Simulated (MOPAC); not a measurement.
Property calculation of CH$_{4}$B$_{2}$OSi

- system: CH$_{4}$B$_{2}$OSi
- method: MNDOD, closed shell, COSMO solvent acetonitrile (MOPAC 23.2.5)

The geometry: force field.

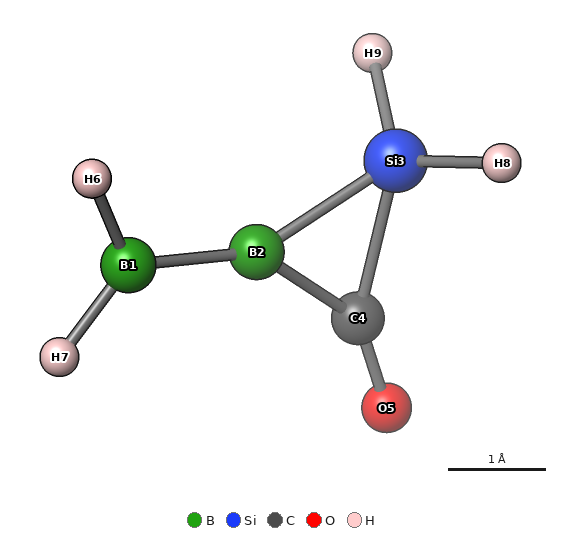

The structure as given in the input (ball-and-stick view, seen at a tilt; atoms are numbered from 1 in the order of the input). Bond lengths as drawn: B–B 1.59 Å, B–C 1.74 Å, B–H 1.20 to 1.24 Å, B–Si 1.79 Å, C–O 1.18 Å, C–Si 1.85 Å and H–Si 1.42 to 1.54 Å.

Results in brief

| quantity | value |
| --- | --- |
| outcome | converged |
| total energy | −26.778502 hartree |
| dispersion energy | 0.000000 hartree |
| heat of formation | 75.11 kcal/mol |
| basis functions | 29 |
| HOMO | −8.55 eV |
| LUMO | −2.29 eV |
| dipole moment | 2.97 D |
| hardware | 1 thread of Intel Xeon @ 2.90GHz (Ice Lake), 192 GiB of memory available, shared host |
| peak memory | 0.071 GiB |

Notes

MOPAC's energies along a path are heats of formation.

Input (job.mop)
```
SINGLET PRTINT 1SCF DISP PL SUPER EPS=35.7 MNDOD AUX(PRECISION=6) THREADS=1


B  -0.99560 1  1.28860 1 -0.99690 1
B  -0.11550 1  0.19680 1 -0.24530 1
Si  0.18560 1 -0.80840 1  1.20800 1
C   1.28740 1 -0.83660 1 -0.27210 1
O   2.17120 1 -1.31170 1 -0.88950 1
H  -1.97820 1  1.81460 1 -0.45710 1
H  -0.74750 1  1.67830 1 -2.10230 1
H  -0.59820 1 -1.97970 1  1.36360 1
H   0.87930 1 -0.08810 1  2.37450 1
```

File mol.sdf
```

     RDKit          3D

  9  9  0  0  0  0  0  0  0  0999 V2000
   -0.9956    1.2886   -0.9969 B   0  0  0  0  0  0  0  0  0  0  0  0
   -0.1155    0.1968   -0.2453 B   0  0  0  0  0  0  0  0  0  0  0  0
    0.1856   -0.8084    1.2080 Si  0  0  0  0  0  4  0  0  0  0  0  0
    1.2874   -0.8366   -0.2721 C   0  0  0  0  0  0  0  0  0  0  0  0
    2.1712   -1.3117   -0.8895 O   0  0  0  0  0  0  0  0  0  0  0  0
   -1.9782    1.8146   -0.4571 H   0  0  0  0  0  0  0  0  0  0  0  0
   -0.7475    1.6783   -2.1023 H   0  0  0  0  0  0  0  0  0  0  0  0
   -0.5982   -1.9797    1.3636 H   0  0  0  0  0  0  0  0  0  0  0  0
    0.8793   -0.0881    2.3745 H   0  0  0  0  0  0  0  0  0  0  0  0
  2  1  1  0
  3  2  1  0
  4  3  1  0
  4  2  1  0
  5  4  2  0
  6  1  1  0
  7  1  1  0
  8  3  1  0
  9  3  1  0
M  END
$$$$
```

Command:
```bash
obabel mol.sdf -omop -xk "SINGLET PRTINT 1SCF DISP PL SUPER EPS=35.7 MNDOD AUX(PRECISION=6) THREADS=1" -O job.mop
mopac job.mop
```

The program's output
```
MOPAC v23.2.5
MNDOD CALCULATION RESULTS

 *  MNDOD      - The MNDOD Hamiltonian to be used
 *  SINGLET    - SPIN STATE DEFINED AS A SINGLET
 *  EPS=35.7   - USE COSMO IMPLICIT SOLVATION MODEL
 *  1SCF       - DO 1 SCF AND THEN STOP
 *  THREADS=1  - MULTI-THREADING NOT USED
 *  PRTINT     - INTERATOMIC DISTANCES TO BE PRINTED
 *  AUX        - OUTPUT AUXILIARY INFORMATION
 *  DISP       - PRINT DISPERSION AND HYDROGEN BOND ENERGIES
 *  SUPER      - PRINT SUPERDELOCALIZABILITIES
 *  PL         - MONITOR CONVERGENCE IN DENSITY MATRIX
SINGLET PRTINT 1SCF DISP PL SUPER EPS=35.7 MNDOD AUX(PRECISION=6) THREADS=1

   ATOM   CHEMICAL          X               Y               Z
  NUMBER   SYMBOL      (ANGSTROMS)     (ANGSTROMS)     (ANGSTROMS)

     1       B         -0.99560000  *   1.28860000  *  -0.99690000  *
     2       B         -0.11550000  *   0.19680000  *  -0.24530000  *
     3      Si          0.18560000  *  -0.80840000  *   1.20800000  *
     4       C          1.28740000  *  -0.83660000  *  -0.27210000  *
     5       O          2.17120000  *  -1.31170000  *  -0.88950000  *
     6       H         -1.97820000  *   1.81460000  *  -0.45710000  *
     7       H         -0.74750000  *   1.67830000  *  -2.10230000  *
     8       H         -0.59820000  *  -1.97970000  *   1.36360000  *
     9       H          0.87930000  *  -0.08810000  *   2.37450000  *

          CARTESIAN COORDINATES

    NO.       ATOM           X           Y           Z

     1         B         -0.9956      1.2886     -0.9969
     2         B         -0.1155      0.1968     -0.2453
     3        Si          0.1856     -0.8084      1.2080
     4         C          1.2874     -0.8366     -0.2721
     5         O          2.1712     -1.3117     -0.8895
     6         H         -1.9782      1.8146     -0.4571
     7         H         -0.7475      1.6783     -2.1023
     8         H         -0.5982     -1.9797      1.3636
     9         H          0.8793     -0.0881      2.3745

           Empirical Formula: C H4 O B2 Si  =     9 atoms

      MOLECULAR POINT GROUP   :   Cs

 SINGLET STATE CALCULATION

      RHF CALCULATION, NO. OF DOUBLY OCCUPIED LEVELS = 12

            INTERATOMIC DISTANCES

                  B  1       B  2      Si  3       C  4       O  5       H  6
 ------------------------------------------------------------------------------
     B    1   0.000000
     B    2   1.591071   0.000000
    Si    3   3.264081   1.792531   0.000000
     C    4   3.202171   1.742631   1.845387   0.000000
     O    5   4.098990   2.814172   2.931795   1.178136   0.000000
     H    6   1.238371   2.476245   3.786122   4.210372   5.213276   0.000000
     H    7   1.198052   2.458193   4.244106   3.716877   4.350838   2.059098
     H    8   4.051132   2.749311   1.417920   2.745483   3.632115   4.429002
     H    9   4.095960   2.816762   1.536481   2.780520   3.717512   4.450116

                  H  7       H  8       H  9
 ------------------------------------------
     H    7   0.000000
     H    8   5.041400   0.000000
     H    9   5.080195   2.604434   0.000000
 ITERATION   1 PLS= 0.100E+01 0.000E+00 ENERGY     4194.962523 DELTAE 4094.9625231
 ITERATION   2 PLS= 0.112E+01 0.000E+00 ENERGY      149.858389 DELTAE-4045.1041336
 ITERATION   3 PLS= 0.905E-01 0.000E+00 ENERGY      113.979160 DELTAE  -35.8792297
 ITERATION   4 PLS= 0.567E-01 0.000E+00 ENERGY       42.119047 DELTAE  -71.8601122
 ITERATION   5 PLS= 0.171E-01 0.000E+00 ENERGY       85.188786 DELTAE   43.0697383
 ITERATION   6 PLS= 0.332E-01 0.000E+00 ENERGY       82.234223 DELTAE   -2.9545627
 ITERATION   7 PLS= 0.201E-01 0.000E+00 ENERGY       77.966796 DELTAE   -4.2674268
 ITERATION   8 PLS= 0.647E-02 0.000E+00 ENERGY       80.470723 DELTAE    2.5039272
 ITERATION   9 PLS= 0.428E-02 0.000E+00 ENERGY       80.445067 DELTAE   -0.0256562
 ITERATION  10 PLS= 0.291E-02 0.000E+00 ENERGY       80.375097 DELTAE   -0.0699704
 ITERATION  11 PLS= 0.434E-03 0.000E+00 ENERGY       80.422025 DELTAE    0.0469277
 ITERATION  12 PLS= 0.393E-03 0.000E+00 ENERGY       80.421368 DELTAE   -0.0006568
 ITERATION  13 PLS= 0.373E-03 0.000E+00 ENERGY       80.416084 DELTAE   -0.0052834
 ITERATION  14 PLS= 0.508E-03 0.000E+00 ENERGY       80.419339 DELTAE    0.0032550
 ITERATION  15 PLS= 0.434E-03 0.000E+00 ENERGY       80.419065 DELTAE   -0.0002744
 ITERATION  16 PLS= 0.389E-03 0.000E+00 ENERGY       80.408071 DELTAE   -0.0109935
 ITERATION  17 PLS= 0.175E-03 0.000E+00 ENERGY       80.417127 DELTAE    0.0090558
 ITERATION  18 PLS= 0.172E-03 0.000E+00 ENERGY       80.417025 DELTAE   -0.0001021
 ITERATION  19 PLS= 0.188E-03 0.000E+00 ENERGY       80.414144 DELTAE   -0.0028807
 ITERATION  20 PLS= 0.222E-03 0.000E+00 ENERGY       80.416409 DELTAE    0.0022647
 ITERATION  21 PLS= 0.182E-03 0.000E+00 ENERGY       80.416366 DELTAE   -0.0000434
 ITERATION  22 PLS= 0.158E-03 0.000E+00 ENERGY       80.415384 DELTAE   -0.0009813
 ITERATION  23 PLS= 0.755E-04 0.000E+00 ENERGY       80.416126 DELTAE    0.0007413
 ITERATION   1 PLS= 0.780E-04 0.000E+00 ENERGY       75.919896 DELTAE  -24.0801042
 ITERATION   2 PLS= 0.216E-01 0.000E+00 ENERGY       75.260176 DELTAE   -0.6597198
 ITERATION   3 PLS= 0.617E-02 0.000E+00 ENERGY       75.172243 DELTAE   -0.0879331
 ITERATION   4 PLS= 0.416E-02 0.000E+00 ENERGY       75.077934 DELTAE   -0.0943092
 ITERATION   5 PLS= 0.151E-02 0.000E+00 ENERGY       75.121411 DELTAE    0.0434773
 ITERATION   6 PLS= 0.109E-02 0.000E+00 ENERGY       75.118807 DELTAE   -0.0026043
 ITERATION   7 PLS= 0.817E-03 0.000E+00 ENERGY       75.101397 DELTAE   -0.0174094
 ITERATION   8 PLS= 0.536E-03 0.000E+00 ENERGY       75.113125 DELTAE    0.0117280
 ITERATION   9 PLS= 0.480E-03 0.000E+00 ENERGY       75.112643 DELTAE   -0.0004825
 ITERATION  10 PLS= 0.446E-03 0.000E+00 ENERGY       75.112216 DELTAE   -0.0004264
 ITERATION  11 PLS= 0.420E-03 0.000E+00 ENERGY       75.111837 DELTAE   -0.0003797
 ITERATION  12 PLS= 0.397E-03 0.000E+00 ENERGY       75.111498 DELTAE   -0.0003388
 ITERATION  13 PLS= 0.376E-03 0.000E+00 ENERGY       75.111195 DELTAE   -0.0003026
 ITERATION  14 PLS= 0.356E-03 0.000E+00 ENERGY       75.110925 DELTAE   -0.0002704
 ITERATION  15 PLS= 0.337E-03 0.000E+00 ENERGY       75.110683 DELTAE   -0.0002417
 ITERATION  16 PLS= 0.319E-03 0.000E+00 ENERGY       75.110467 DELTAE   -0.0002160
 ITERATION  17 PLS= 0.302E-03 0.000E+00 ENERGY       75.110274 DELTAE   -0.0001931
 ITERATION  18 PLS= 0.285E-03 0.000E+00 ENERGY       75.110101 DELTAE   -0.0001726
 ITERATION  19 PLS= 0.270E-03 0.000E+00 ENERGY       75.109947 DELTAE   -0.0001543
 ITERATION  20 PLS= 0.255E-03 0.000E+00 ENERGY       75.109809 DELTAE   -0.0001380
 ITERATION  21 PLS= 0.241E-03 0.000E+00 ENERGY       75.109686 DELTAE   -0.0001233
 ITERATION  22 PLS= 0.228E-03 0.000E+00 ENERGY       75.109575 DELTAE   -0.0001103

 -------------------------------------------------------------------------------
 SINGLET PRTINT 1SCF DISP PL SUPER EPS=35.7 MNDOD AUX(PRECISION=6) THREADS=1

     1SCF WAS SPECIFIED, SO BFGS WAS NOT USED
     SCF FIELD WAS ACHIEVED

                              MNDOD CALCULATION

          FINAL HEAT OF FORMATION =         75.10948 KCAL/MOL =     314.25805 KJ/MOL

          TOTAL ENERGY            =     -16804.09295 KCAL/MOL = ELECTRONIC ENERGY + CORE-CORE REPULSION + SOLVATION ENERGY
          ENERGY OF ATOMS         =      16879.20243 KCAL/MOL
                              SUM =         75.10948 KCAL/MOL
          DISPERSION ENERGY       =          0.00000 KCAL/MOL
                              SUM =         75.10948 KCAL/MOL = FINAL HEAT OF FORMATION

          VAN DER WAALS AREA      =        133.04 SQUARE ANGSTROMS

          TOTAL ENERGY            =       -728.68015 EV
          ELECTRONIC ENERGY       =       -728.30459 EV
          CORE-CORE REPULSION     =         -0.37556 EV

          DIELECTRIC ENERGY       =         -0.27358 EV
          COSMO AREA              =        133.04 SQUARE ANGSTROMS
          COSMO VOLUME            =        121.83 CUBIC ANGSTROMS

          IONIZATION POTENTIAL    =          8.550957 EV
          HOMO LUMO ENERGIES (EV) =         -8.551 -2.285
          NO. OF FILLED LEVELS    =         12
          MOLECULAR WEIGHT        =         81.7475         POINT GROUP:  Cs

          MOLECULAR DIMENSIONS (Angstroms)

            Atom       Atom       Distance
            H     6    O     5     5.21328
            H     7    H     9     4.67728
            H     7    H     8     2.48296

          SCF CALCULATIONS        =          2

          WALL-CLOCK TIME         =      0.066 SECONDS
          COMPUTATION TIME        =      0.023 SECONDS

   ATOM   CHEMICAL          X               Y               Z
  NUMBER   SYMBOL      (ANGSTROMS)     (ANGSTROMS)     (ANGSTROMS)

     1       B         -0.99560000  *   1.28860000  *  -0.99690000  *
     2       B         -0.11550000  *   0.19680000  *  -0.24530000  *
     3      Si          0.18560000  *  -0.80840000  *   1.20800000  *
     4       C          1.28740000  *  -0.83660000  *  -0.27210000  *
     5       O          2.17120000  *  -1.31170000  *  -0.88950000  *
     6       H         -1.97820000  *   1.81460000  *  -0.45710000  *
     7       H         -0.74750000  *   1.67830000  *  -2.10230000  *
     8       H         -0.59820000  *  -1.97970000  *   1.36360000  *
     9       H          0.87930000  *  -0.08810000  *   2.37450000  *

                             CARTESIAN COORDINATES

   1    B       -0.995600000     1.288600000    -0.996900000
   2    B       -0.115500000     0.196800000    -0.245300000
   3   Si        0.185600000    -0.808400000     1.208000000
   4    C        1.287400000    -0.836600000    -0.272100000
   5    O        2.171200000    -1.311700000    -0.889500000
   6    H       -1.978200000     1.814600000    -0.457100000
   7    H       -0.747500000     1.678300000    -2.102300000
   8    H       -0.598200000    -1.979700000     1.363600000
   9    H        0.879300000    -0.088100000     2.374500000

            INTERATOMIC DISTANCES

                  B  1       B  2      Si  3       C  4       O  5       H  6
 ------------------------------------------------------------------------------
     B    1   0.000000
     B    2   1.591071   0.000000
    Si    3   3.264081   1.792531   0.000000
     C    4   3.202171   1.742631   1.845387   0.000000
     O    5   4.098990   2.814172   2.931795   1.178136   0.000000
     H    6   1.238371   2.476245   3.786122   4.210372   5.213276   0.000000
     H    7   1.198052   2.458193   4.244106   3.716877   4.350838   2.059098
     H    8   4.051132   2.749311   1.417920   2.745483   3.632115   4.429002
     H    9   4.095960   2.816762   1.536481   2.780520   3.717512   4.450116

                  H  7       H  8       H  9
 ------------------------------------------
     H    7   0.000000
     H    8   5.041400   0.000000
     H    9   5.080195   2.604434   0.000000

           Empirical Formula: C H4 O B2 Si  =     9 atoms

      MOLECULAR POINT GROUP   :   Cs

                  EIGENVALUES
 -44.17768 -27.32582 -22.64546 -18.57655 -16.78088 -15.45381 -15.07471 -14.93091
 -13.67247 -13.37959 -10.76779  -8.55096  -2.28495   0.60889   0.94955   1.37556
   2.11058   2.54550   3.26075   3.44773   3.67927   6.16689   6.48552   7.49518
  12.30604  12.62900  13.01196  13.38987  13.95400

           SUPERDELOCALIZABILITIES

 Mulliken electronegativity:        5.417955
 Parr & Pople absolute hardness:    3.133002
 Schuurmann MO shift alpha:        -5.417955

 Ehomo:                            -8.550957
 Elumo:                            -2.284953

  a   n        Dn(r)        De(r)   q(r) - Z(r)

  B   1    -0.684154    -0.288371    -2.775023
  B   2    -0.779558    -0.409595    -3.147954
 Si   3    -1.245383    -0.393535    -3.086334
  C   4    -0.457284    -0.017013    -0.167558
  O   5    -0.470581    -0.275900    -3.061324

 Total:    -3.636960    -1.384413

  a   n        piS(r)

  B   1    -0.174377
  B   2    -0.208782
 Si   3    -0.230656
  C   4    -0.194147
  O   5    -0.135847

 Total:    -0.943810

  a   n       homo-1         homo         lumo       lumo+1

  B   1    14.224205     3.881343    23.780600    18.505334
  B   2    32.040139    21.096223    56.762120    20.040260
 Si   3    25.221986    14.209378     6.326934    31.033318
  C   4     0.551894     0.435414     3.681815     1.162270
  O   5     6.166731    10.162198     2.491426    13.589339

              NET ATOMIC CHARGES AND DIPOLE CONTRIBUTIONS

  ATOM NO.   TYPE          CHARGE      No. of ELECS.   s-Pop       p-Pop       d-Pop
    1          B           0.224967        2.7750     1.26860     1.50643
    2          B          -0.147962        3.1480     1.39998     1.74799
    3         Si           0.913658        3.0863     1.06211     1.81027     0.21396
    4          C          -0.068754        4.0688     1.32685     2.74191
    5          O          -0.226102        6.2261     1.85966     4.36645
    6          H          -0.090741        1.0907     1.09074
    7          H          -0.104049        1.1040     1.10405
    8          H          -0.252316        1.2523     1.25232
    9          H          -0.248702        1.2487     1.24870
 DIPOLE           X         Y         Z       TOTAL
 POINT-CHG.    -2.052     0.281     2.215     3.032
 HYBRID        -0.131     0.140    -0.241     0.308
 SUM           -2.182     0.420     1.974     2.973

          ATOMIC ORBITAL ELECTRON POPULATIONS

     Atom    s        px        py        pz      x^2-y^2     xz        z^2       yz        xy
    1  B   1.26860   0.48778   0.37287   0.64578
    2  B   1.39998   0.57369   0.40168   0.77262
    3 Si   1.06211   0.58177   0.62987   0.59863   0.01539   0.06545   0.04590   0.04081   0.04641
    4  C   1.32685   0.82648   0.86166   1.05376
    5  O   1.85966   1.27480   1.46864   1.62300
    6  H   1.09074
    7  H   1.10405
    8  H   1.25232
    9  H   1.24870

 *                    *
 * JOB ENDED NORMALLY *
 *                    *

 TOTAL JOB TIME:             0.07 SECONDS

 == MOPAC DONE ==
```

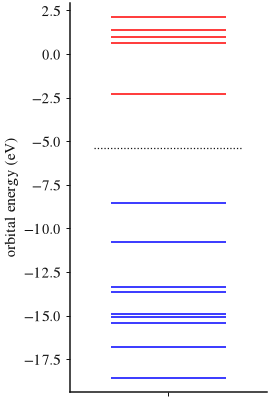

Orbital energies near the frontier; the dotted line parts filled from empty levels, and levels within 0.02 eV of each other stand side by side. Highest filled −8.55 eV, lowest empty −2.28 eV, 6.27 eV apart.
